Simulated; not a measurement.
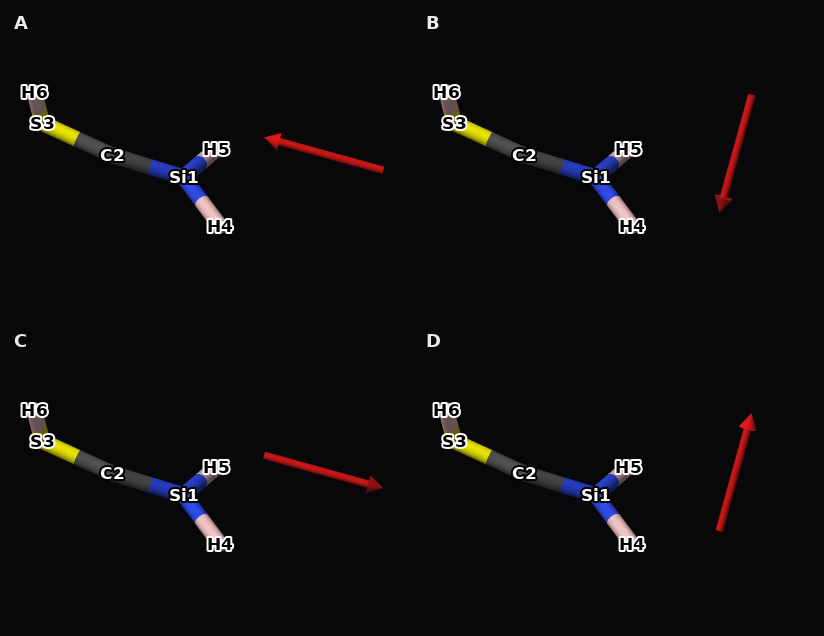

The same molecule four times, each with an arrow. Charge 0, doublet. The geometry was computed by an optimisation with PBE-D4/def2-SVP. No frequency run is at hand to confirm it as a minimum. Properties computed with UKS PBE-D4/def2-SVP.

> Which arrow points along the dipole moment, from the negative to the positive end?

D. The dipole moment is 0.57 D; it points from the side of H4 to the side of H6 (the outermost atoms at the two ends).

Time and hardware: the run behind this (6 atoms in its input) took 13 s on 2 threads of Arm Neoverse V1. The host was shared with other jobs. The program was a development build.
